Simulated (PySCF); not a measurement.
# C₃H₁₀AlN: core binding energies at several levels of theory, part 3 of 4

PySCF 2.14.0. Atoms count from 0. Earlier steps stand in the parts before.

## (7) Core holes by ΔSCF: HF, X2C

Job settings and geometry (Å):

```
{"job": {"kind": "xps", "xc": "HF"}, "charge": 0, "multiplicity": 1}
C     -1.634503     1.089021    -0.357845
C     -1.068151    -0.051984    -0.801945
C     -0.695619    -1.231204    -0.005667
Al     1.265418    -1.083918     0.471259
N      1.239083     0.877798     1.063265
H     -1.828082     1.928440    -1.030355
H     -2.001341     1.181219     0.671786
H     -0.772115    -0.080421    -1.860575
H     -1.277487    -1.307237     0.928662
H     -0.822176    -2.166966    -0.574410
H      2.271057    -1.023813    -0.779073
H      1.724639    -1.846430     1.807089
H      2.067659     1.403600     0.785760
H      0.421534     1.292356     0.582348
H      1.113676     1.001699     2.068041
```

Level: delta-SCF UKS HF, pcX-2 on the ionised atom, pcseg-1 elsewhere, spin-free X2C.

The program printed:

```text
ground state, core basis on atom 0 (C), 155 functions
  cycle   1  E = -416.15930646  |g| = 3.85e-01
  cycle   2  E = -416.21660519  |g| = 1.13e-01
  cycle   3  E = -416.22102923  |g| = 4.92e-02
  cycle   4  E = -416.22169379  |g| = 7.49e-03
  cycle   5  E = -416.22172551  |g| = 2.45e-03
  cycle   6  E = -416.22172952  |g| = 9.44e-04
  cycle   7  E = -416.22173004  |g| = 2.92e-04
  E(ground) = -416.22173004 Eh
hole in C 1s of atom 0
  cycle   1  E = -405.00516146  |g| = 1.49e+00
  cycle   2  E = -405.33565198  |g| = 8.54e-01
  cycle   3  E = -405.57906867  |g| = 1.14e-01
  cycle   4  E = -405.58580392  |g| = 3.17e-02
  cycle   5  E = -405.58678264  |g| = 1.83e-02
  cycle   6  E = -405.58755884  |g| = 9.27e-03
  cycle   7  E = -405.58784291  |g| = 5.12e-03
  cycle   8  E = -405.58795206  |g| = 2.47e-03
  cycle   9  E = -405.58797719  |g| = 1.00e-03
  cycle  10  E = -405.58798072  |g| = 4.42e-04
  E(ion) = -405.58798072 Eh   <S^2> = 0.8123   hole on atom = 1.000   binding energy = 289.359 eV
ground state, core basis on atom 1 (C), 155 functions
  cycle   1  E = -416.22298399  |g| = 2.67e-02
  cycle   2  E = -416.22305959  |g| = 6.06e-03
  cycle   3  E = -416.22306698  |g| = 3.28e-03
  cycle   4  E = -416.22306964  |g| = 3.21e-04
  E(ground) = -416.22306964 Eh
hole in C 1s of atom 1
  cycle   1  E = -404.97458730  |g| = 1.50e+00
  cycle   2  E = -405.25057880  |g| = 9.24e-01
  cycle   3  E = -405.53629718  |g| = 1.44e-01
  cycle   4  E = -405.54649437  |g| = 4.34e-02
  cycle   5  E = -405.54817442  |g| = 2.58e-02
  cycle   6  E = -405.55023833  |g| = 2.25e-02
  cycle   7  E = -405.55244249  |g| = 2.14e-02
  cycle   8  E = -405.55480043  |g| = 2.03e-02
  cycle   9  E = -405.56042784  |g| = 1.13e-02
  cycle  10  E = -405.55992395  |g| = 9.88e-03
  cycle  11  E = -405.56060657  |g| = 3.33e-03
  cycle  12  E = -405.56064623  |g| = 9.61e-04
  cycle  13  E = -405.56064998  |g| = 3.79e-04
  E(ion) = -405.56064998 Eh   <S^2> = 1.2111   hole on atom = 1.000   binding energy = 290.139 eV
ground state, core basis on atom 2 (C), 155 functions
  cycle   1  E = -416.22236494  |g| = 2.71e-02
  cycle   2  E = -416.22245621  |g| = 4.84e-03
  cycle   3  E = -416.22246295  |g| = 2.15e-03
  cycle   4  E = -416.22246429  |g| = 4.01e-04
  E(ground) = -416.22246429 Eh
hole in C 1s of atom 2
  cycle   1  E = -405.03142053  |g| = 1.50e+00
  cycle   2  E = -405.37929818  |g| = 7.98e-01
  cycle   3  E = -405.59402256  |g| = 1.12e-01
  cycle   4  E = -405.59947152  |g| = 2.83e-02
  cycle   5  E = -405.60004531  |g| = 1.50e-02
  cycle   6  E = -405.60043515  |g| = 7.87e-03
  cycle   7  E = -405.60057695  |g| = 2.80e-03
  cycle   8  E = -405.60059280  |g| = 1.13e-03
  cycle   9  E = -405.60059587  |g| = 6.68e-04
  cycle  10  E = -405.60059757  |g| = 5.92e-04
  cycle  11  E = -405.60059895  |g| = 5.87e-04
  cycle  12  E = -405.60059990  |g| = 5.88e-04
  cycle  13  E = -405.60059909  |g| = 5.87e-04
  cycle  14  E = -405.60057842  |g| = 5.50e-04
  cycle  15  E = -405.60050878  |g| = 7.97e-04
  cycle  16  E = -405.60051911  |g| = 8.32e-04
  cycle  17  E = -405.60062431  |g| = 1.26e-03
  cycle  18  E = -405.60052713  |g| = 1.01e-03
  cycle  19  E = -405.60053992  |g| = 1.06e-03
  cycle  20  E = -405.60054231  |g| = 1.18e-03
  cycle  21  E = -405.60054726  |g| = 1.16e-03
  cycle  22  E = -405.60056573  |g| = 1.17e-03
  cycle  23  E = -405.60056262  |g| = 1.10e-03
  cycle  24  E = -405.60058917  |g| = 1.11e-03
  cycle  25  E = -405.60031929  |g| = 3.09e-03
  cycle  26  E = -405.60053948  |g| = 8.88e-04
  cycle  27  E = -405.60049996  |g| = 1.14e-03
  cycle  28  E = -405.60047993  |g| = 1.21e-03
  cycle  29  E = -405.60048402  |g| = 1.15e-03
  cycle  30  E = -405.60050937  |g| = 9.71e-04
  cycle  31  E = -405.60054195  |g| = 1.01e-03
  cycle  32  E = -405.60032564  |g| = 2.44e-03
  cycle  33  E = -405.60027293  |g| = 2.89e-03
  cycle  34  E = -405.60028349  |g| = 2.77e-03
  cycle  35  E = -405.60030091  |g| = 2.65e-03
  cycle  36  E = -405.60032136  |g| = 2.40e-03
  cycle  37  E = -405.60011596  |g| = 4.13e-03
  cycle  38  E = -405.60025467  |g| = 3.06e-03
  cycle  39  E = -405.60032037  |g| = 2.50e-03
  cycle  40  E = -405.60051324  |g| = 7.85e-04
  cycle  41  E = -405.60057191  |g| = 8.39e-04
  cycle  42  E = -405.60033188  |g| = 2.40e-03
  cycle  43  E = -405.59983209  |g| = 6.27e-03
  cycle  44  E = -405.60046327  |g| = 1.08e-03
  cycle  45  E = -405.60049993  |g| = 8.16e-04
  cycle  46  E = -405.60048637  |g| = 8.92e-04
  cycle  47  E = -405.60058748  |g| = 1.13e-03
  cycle  48  E = -405.60057245  |g| = 1.02e-03
  cycle  49  E = -405.60056895  |g| = 1.02e-03
  cycle  50  E = -405.60055682  |g| = 9.61e-04
hole again with damping 0.5
  cycle   1  E = -405.03142053  |g| = 1.50e+00
  cycle   2  E = -405.37929818  |g| = 7.98e-01
  cycle   3  E = -405.59219628  |g| = 1.36e-01
  cycle   4  E = -405.59856590  |g| = 4.54e-02
  cycle   5  E = -405.59935658  |g| = 2.77e-02
  cycle   6  E = -405.60001991  |g| = 1.57e-02
  cycle   7  E = -405.60035529  |g| = 9.65e-03
  cycle   8  E = -405.60057449  |g| = 2.78e-03
  cycle   9  E = -405.60059346  |g| = 1.12e-03
  cycle  10  E = -405.60059584  |g| = 6.93e-04
  cycle  11  E = -405.60059733  |g| = 6.06e-04
  cycle  12  E = -405.60059893  |g| = 5.87e-04
  cycle  13  E = -405.60060009  |g| = 5.88e-04
  cycle  14  E = -405.60059853  |g| = 5.86e-04
  cycle  15  E = -405.60057323  |g| = 5.43e-04
  cycle  16  E = -405.60050577  |g| = 8.20e-04
  cycle  17  E = -405.60050712  |g| = 1.02e-03
  cycle  18  E = -405.60056973  |g| = 8.88e-04
  cycle  19  E = -405.60073076  |g| = 3.57e-03
  cycle  20  E = -405.60073146  |g| = 3.41e-03
  cycle  21  E = -405.60072404  |g| = 6.13e-04
  cycle  22  E = -405.60074095  |g| = 9.42e-04
  cycle  23  E = -405.60071955  |g| = 5.43e-04
  cycle  24  E = -405.60074034  |g| = 3.54e-04
  cycle  25  E = -405.60074040  |g| = 1.84e-04
  E(ion) = -405.60074040 Eh   <S^2> = 0.8255   hole on atom = 1.000   binding energy = 289.032 eV
ground state, core basis on atom 3 (Al), 166 functions
  cycle   1  E = -416.26614256  |g| = 6.36e-02
  cycle   2  E = -416.26634480  |g| = 7.42e-03
  cycle   3  E = -416.26635678  |g| = 3.24e-03
  cycle   4  E = -416.26635982  |g| = 7.46e-04
  cycle   5  E = -416.26636006  |g| = 1.86e-04
  E(ground) = -416.26636006 Eh
hole in Al 1s of atom 3
  cycle   1  E = -357.72327594  |g| = 3.96e+00
  cycle   2  E = -358.63881942  |g| = 9.62e-01
  cycle   3  E = -358.72144566  |g| = 6.39e-02
  cycle   4  E = -358.72258404  |g| = 1.51e-02
  cycle   5  E = -358.72272057  |g| = 5.34e-03
  cycle   6  E = -358.72276025  |g| = 2.80e-03
  cycle   7  E = -358.72277204  |g| = 1.42e-03
  cycle   8  E = -358.72277802  |g| = 7.82e-04
  cycle   9  E = -358.72278013  |g| = 5.61e-04
  cycle  10  E = -358.72278153  |g| = 4.85e-04
  E(ion) = -358.72278153 Eh   <S^2> = 0.7546   hole on atom = 1.000   binding energy = 1565.841 eV
hole in Al 2p of atom 3
  cycle   1  E = -413.11427308  |g| = 1.07e+00
  cycle   2  E = -413.37038545  |g| = 3.35e-01
  cycle   3  E = -413.38872570  |g| = 2.82e-02
  cycle   4  E = -413.38923997  |g| = 1.24e-02
  cycle   5  E = -413.38935612  |g| = 4.94e-03
  cycle   6  E = -413.38939967  |g| = 2.77e-03
  cycle   7  E = -413.38941304  |g| = 1.24e-03
  cycle   8  E = -413.38941724  |g| = 6.40e-04
  cycle   9  E = -413.38941850  |g| = 4.80e-04
  E(ion) = -413.38941850 Eh   <S^2> = 0.7553   hole on atom = 1.003   binding energy = 78.286 eV
  2p3/2 = 78.122 eV   2p1/2 = 78.522 eV
ground state, core basis on atom 4 (N), 155 functions
  cycle   1  E = -416.23144887  |g| = 2.88e-02
  cycle   2  E = -416.23152715  |g| = 4.56e-03
  cycle   3  E = -416.23153147  |g| = 2.21e-03
  cycle   4  E = -416.23153248  |g| = 2.62e-04
  E(ground) = -416.23153248 Eh
hole in N 1s of atom 4
  cycle   1  E = -400.59667871  |g| = 1.83e+00
  cycle   2  E = -401.02441955  |g| = 9.68e-01
  cycle   3  E = -401.26862752  |g| = 1.07e-01
  cycle   4  E = -401.27254845  |g| = 2.15e-02
  cycle   5  E = -401.27302033  |g| = 1.27e-02
  cycle   6  E = -401.27325086  |g| = 5.53e-03
  cycle   7  E = -401.27330506  |g| = 1.48e-03
  cycle   8  E = -401.27330899  |g| = 4.82e-04
  E(ion) = -401.27330899 Eh   <S^2> = 0.7760   hole on atom = 1.000   binding energy = 407.034 eV
```

It took 41 s on 1 thread of Arm Neoverse V1, shared host; peak memory 0.72 GiB.

The holes in one table. −ε is the ground-state orbital energy:

| hole | stands for | environment | ΔSCF (eV; 2p as the shell's mean) | −ε (eV) | ⟨S²⟩ |
| --- | --- | --- | --- | --- | --- |
| C1s on C0 | C0 | terminal =CH2 carbon | 289.36 | 305.2 | 0.812 |
| C1s on C1 | C1 | alkene CH | 290.14 (doubtful) | 306.1 | 1.211 |
| C1s on C2 | C2 | allylic sp3 CH2 bonded to Al | 289.03 | 304.5 | 0.825 |
| Al1s on Al3 | Al3 | aluminium bonded to C, N, 2 H | 1565.84 | 1593.0 | 0.755 |
| Al2p on Al3 | Al3 | aluminium bonded to C, N, 2 H | 78.25 | 85.7 | 0.755 |
| N1s on N4 | N4 | donor nitrogen of a Lewis adduct | 407.03 | 425.4 | 0.776 |

Doubtful: the ion did not converge, its hole moved, or its ⟨S²⟩ is well above 0.75.

With the spin-orbit splitting: Al3 2p3/2 78.12, 2p1/2 78.52 eV. The table gives each 2p level as the mean over the whole 2p shell (two parts 2p3/2, one part 2p1/2), which differs a little from the single hole in the log.

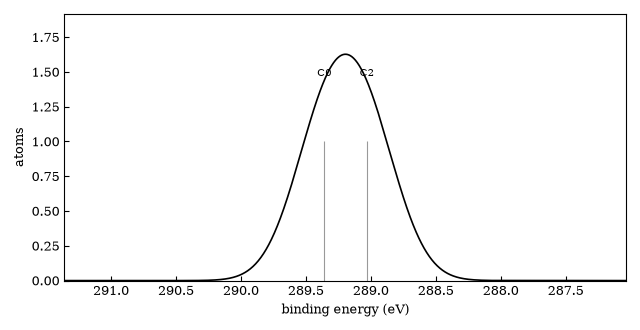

The C1s photoelectron lines, weighted by the number of atoms. Only 2 of the 3 C atoms are covered by sound results. Lines are broadened to a width of 0.60 eV (Gaussian).

## (8) Core holes by ΔSCF: SCAN, X2C

Settings changed since step 7:

```diff
@@ -1,2 +1,2 @@
-{"job": {"kind": "xps", "xc": "HF"}, "charge": 0, "multiplicity": 1}
+{"job": {"kind": "xps", "basis": "pcX-1"}, "charge": 0, "multiplicity": 1}
 C     -1.634503     1.089021    -0.357845
```

Method: delta-SCF UKS SCAN, pcX-1 on the ionised atom, pcseg-1 elsewhere, spin-free X2C.

The program printed:

```text
ground state, core basis on atom 0 (C), 134 functions
  cycle   1  E = -417.75473989  |g| = 5.52e-01
  cycle   2  E = -417.70361448  |g| = 6.98e-01
  cycle   3  E = -417.83884491  |g| = 9.37e-02
  cycle   4  E = -417.84064149  |g| = 6.01e-02
  cycle   5  E = -417.84157848  |g| = 1.09e-02
  cycle   6  E = -417.84161703  |g| = 2.74e-03
  cycle   7  E = -417.84162000  |g| = 1.18e-03
  cycle   8  E = -417.84162138  |g| = 2.55e-04
  E(ground) = -417.88162630 Eh
hole in C 1s of atom 0
  cycle   1  E = -406.61819465  |g| = 1.51e+00
  cycle   2  E = -405.35349033  |g| = 1.97e+00
  cycle   3  E = -407.04201214  |g| = 4.95e-01
  cycle   4  E = -407.12781877  |g| = 3.61e-01
  cycle   5  E = -407.19831673  |g| = 8.35e-02
  cycle   6  E = -407.20147522  |g| = 2.68e-02
  cycle   7  E = -407.20186078  |g| = 9.17e-03
  cycle   8  E = -407.20191192  |g| = 2.66e-03
  cycle   9  E = -407.20191961  |g| = 9.98e-04
  cycle  10  E = -407.20192105  |g| = 3.89e-04
  E(ion) = -407.24126191 Eh   <S^2> = 0.7747   hole on atom = 1.000   binding energy = 289.539 eV
ground state, core basis on atom 1 (C), 134 functions
  cycle   1  E = -417.84150482  |g| = 5.56e-02
  cycle   2  E = -417.83863022  |g| = 1.15e-01
  cycle   3  E = -417.84224479  |g| = 7.83e-03
  cycle   4  E = -417.84225783  |g| = 4.51e-03
  cycle   5  E = -417.84226275  |g| = 6.45e-04
  cycle   6  E = -417.84226414  |g| = 1.71e-04
  E(ground) = -417.88197546 Eh
hole in C 1s of atom 1
  cycle   1  E = -406.59055225  |g| = 1.51e+00
  cycle   2  E = -404.48759473  |g| = 2.15e+00
  cycle   3  E = -406.88871553  |g| = 6.07e-01
  cycle   4  E = -407.00930043  |g| = 5.20e-01
  cycle   5  E = -407.13749701  |g| = 2.21e-01
  cycle   6  E = -407.16579979  |g| = 6.63e-02
  cycle   7  E = -407.16838958  |g| = 1.61e-02
  cycle   8  E = -407.16884317  |g| = 8.82e-03
  cycle   9  E = -407.16910889  |g| = 6.44e-03
  cycle  10  E = -407.16925194  |g| = 4.67e-03
  cycle  11  E = -407.16929670  |g| = 2.33e-03
  cycle  12  E = -407.16930970  |g| = 8.33e-04
  cycle  13  E = -407.16931122  |g| = 2.98e-04
  E(ion) = -407.20838391 Eh   <S^2> = 0.8610   hole on atom = 1.000   binding energy = 290.443 eV
ground state, core basis on atom 2 (C), 134 functions
  cycle   1  E = -417.84097944  |g| = 4.51e-02
  cycle   2  E = -417.84029437  |g| = 6.65e-02
  cycle   3  E = -417.84141148  |g| = 9.82e-03
  cycle   4  E = -417.84142775  |g| = 6.62e-03
  cycle   5  E = -417.84143955  |g| = 6.70e-04
  cycle   6  E = -417.84144083  |g| = 1.29e-04
  E(ground) = -417.88139359 Eh
hole in C 1s of atom 2
  cycle   1  E = -406.63293621  |g| = 1.51e+00
  cycle   2  E = -405.89322921  |g| = 1.83e+00
  cycle   3  E = -407.10285627  |g| = 4.57e-01
  cycle   4  E = -407.12842385  |g| = 3.71e-01
  cycle   5  E = -407.20774551  |g| = 5.66e-02
  cycle   6  E = -407.20911961  |g| = 1.89e-02
  cycle   7  E = -407.20932515  |g| = 4.46e-03
  cycle   8  E = -407.20934127  |g| = 1.60e-03
  cycle   9  E = -407.20934211  |g| = 8.15e-04
  cycle  10  E = -407.20934352  |g| = 4.77e-04
  E(ion) = -407.24833287 Eh   <S^2> = 0.7674   hole on atom = 1.000   binding energy = 289.340 eV
ground state, core basis on atom 3 (Al), 146 functions
  cycle   1  E = -417.91686633  |g| = 1.56e-01
  cycle   2  E = -417.91655144  |g| = 5.92e-02
  cycle   3  E = -417.91621271  |g| = 6.03e-02
  cycle   4  E = -417.91717953  |g| = 1.79e-02
  cycle   5  E = -417.91725762  |g| = 4.58e-03
  cycle   6  E = -417.91726304  |g| = 2.34e-04
  E(ground) = -417.92068440 Eh
hole in Al 1s of atom 3
  cycle   1  E = -359.37321000  |g| = 3.97e+00
  cycle   2  E = -359.65317819  |g| = 1.93e+00
  cycle   3  E = -360.14146628  |g| = 6.07e-01
  cycle   4  E = -360.29985104  |g| = 3.59e-01
  cycle   5  E = -360.36935228  |g| = 1.60e-01
  cycle   6  E = -360.38340887  |g| = 3.76e-02
  cycle   7  E = -360.38409033  |g| = 1.32e-02
  cycle   8  E = -360.38419546  |g| = 2.02e-03
  cycle   9  E = -360.38419747  |g| = 9.08e-04
  cycle  10  E = -360.38419799  |g| = 5.44e-04
  cycle  11  E = -360.38419842  |g| = 4.48e-04
  E(ion) = -360.39192200 Eh   <S^2> = 0.7522   hole on atom = 1.000   binding energy = 1565.437 eV
hole in Al 2p of atom 3
  cycle   1  E = -414.70967224  |g| = 1.07e+00
  cycle   2  E = -414.69705589  |g| = 8.85e-01
  cycle   3  E = -414.95626673  |g| = 2.41e-01
  cycle   4  E = -414.98407861  |g| = 1.31e-01
  cycle   5  E = -414.99189295  |g| = 6.11e-02
  cycle   6  E = -414.99392558  |g| = 1.60e-02
  cycle   7  E = -414.99407315  |g| = 3.70e-03
  cycle   8  E = -414.99408089  |g| = 9.26e-04
  cycle   9  E = -414.99408093  |g| = 5.09e-04
  cycle  10  E = -414.99408158  |g| = 2.48e-04
  E(ion) = -415.00483740 Eh   <S^2> = 0.7513   hole on atom = 1.003   binding energy = 79.344 eV
  2p3/2 = 79.005 eV   2p1/2 = 79.488 eV
ground state, core basis on atom 4 (N), 134 functions
  cycle   1  E = -417.84171682  |g| = 3.64e-02
  cycle   2  E = -417.84149909  |g| = 4.66e-02
  cycle   3  E = -417.84193422  |g| = 6.02e-03
  cycle   4  E = -417.84193944  |g| = 3.88e-03
  cycle   5  E = -417.84194275  |g| = 1.26e-03
  cycle   6  E = -417.84194440  |g| = 1.30e-04
  E(ground) = -417.88022401 Eh
hole in N 1s of atom 4
  cycle   1  E = -402.19644458  |g| = 1.85e+00
  cycle   2  E = -399.38728996  |g| = 2.71e+00
  cycle   3  E = -402.66560076  |g| = 5.86e-01
  cycle   4  E = -402.75886993  |g| = 4.35e-01
  cycle   5  E = -402.86535075  |g| = 1.46e-01
  cycle   6  E = -402.87555247  |g| = 5.93e-02
  cycle   7  E = -402.87737129  |g| = 1.29e-02
  cycle   8  E = -402.87746944  |g| = 6.04e-03
  cycle   9  E = -402.87748968  |g| = 2.29e-03
  cycle  10  E = -402.87749328  |g| = 6.16e-04
  cycle  11  E = -402.87749353  |g| = 1.89e-04
  E(ion) = -402.91580884 Eh   <S^2> = 0.7646   hole on atom = 1.000   binding energy = 407.202 eV
```

Run time: 39 s. Hardware: 1 thread of Arm Neoverse V1, shared host; peak memory 0.63 GiB.

The holes in one table. −ε is the ground-state orbital energy:

| hole | stands for | environment | ΔSCF (eV; 2p as the shell's mean) | −ε (eV) | ⟨S²⟩ |
| --- | --- | --- | --- | --- | --- |
| C1s on C0 | C0 | terminal =CH2 carbon | 289.54 | 273.0 | 0.775 |
| C1s on C1 | C1 | alkene CH | 290.44 (doubtful) | 273.8 | 0.861 |
| C1s on C2 | C2 | allylic sp3 CH2 bonded to Al | 289.34 | 272.6 | 0.767 |
| Al1s on Al3 | Al3 | aluminium bonded to C, N, 2 H | 1565.44 | 1517.0 | 0.752 |
| Al2p on Al3 | Al3 | aluminium bonded to C, N, 2 H | 79.17 | 69.6 | 0.751 |
| N1s on N4 | N4 | donor nitrogen of a Lewis adduct | 407.20 | 387.6 | 0.765 |

Doubtful: the ion did not converge, its hole moved, or its ⟨S²⟩ is well above 0.75.

With the spin-orbit splitting: Al3 2p3/2 79.00, 2p1/2 79.49 eV. The table gives each 2p level as the mean over the whole 2p shell (two parts 2p3/2, one part 2p1/2), which differs a little from the single hole in the log.

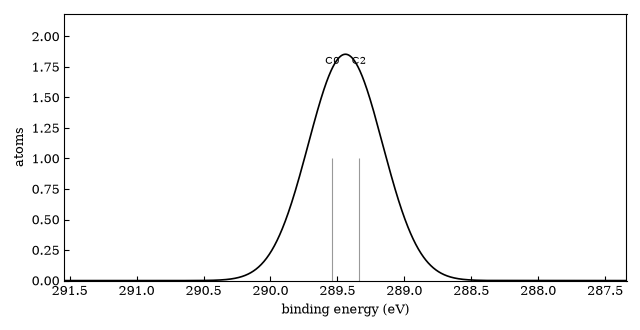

The C1s photoelectron lines, weighted by the number of atoms. Only 2 of the 3 C atoms are covered by sound results. Lines are broadened to a width of 0.60 eV (Gaussian).

(Part 3 of 4 ends here.)
